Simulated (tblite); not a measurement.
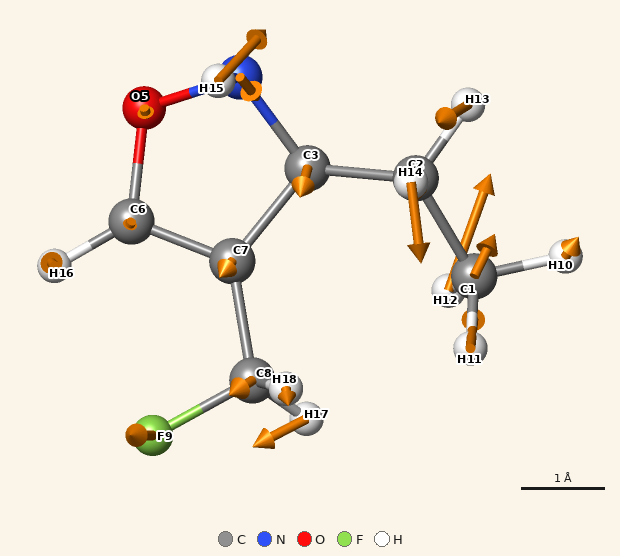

This is a relaxation of C$_{6}$H$_{9}$FNO (multiplicity 2). The starting structure is drawn; orange arrows show the displacements, at their true length. The two geometries are superimposed by the best rigid fit.

Style: ball-and-stick. Shown face on.

The calculation used GFN2-xTB geometry optimisation, gas phase (tblite 0.8.0). 

Question: What did the optimiser do to the structure, and how much energy did it gain?

Answer: An H atom moves most after the best rigid fit: 1.52 Å. By element the largest moves are H 1.52 Å, F 0.87 Å, C 0.64 Å, N 0.60 Å, O 0.21 Å. Some distances before and after: C–C 1.459 → 1.391 Å, C–H 1.143 → 1.087 Å, C–C 1.333 → 1.377 Å, H–N 1.055 → 1.020 Å. Among the angles between lasting bonds that change: C–C–C 117.8° → 131.7°, O–C–H 126.1° → 116.6°, C–N–O 99.3° → 107.6°. Among other motions, torsion angles change about C–C by about 35°, C–C by about 35°. The energy falls by 37.2 kcal/mol in 126 geometry steps. The run took 0.68 s on 1 thread of Arm Neoverse V2, with other jobs on the host.
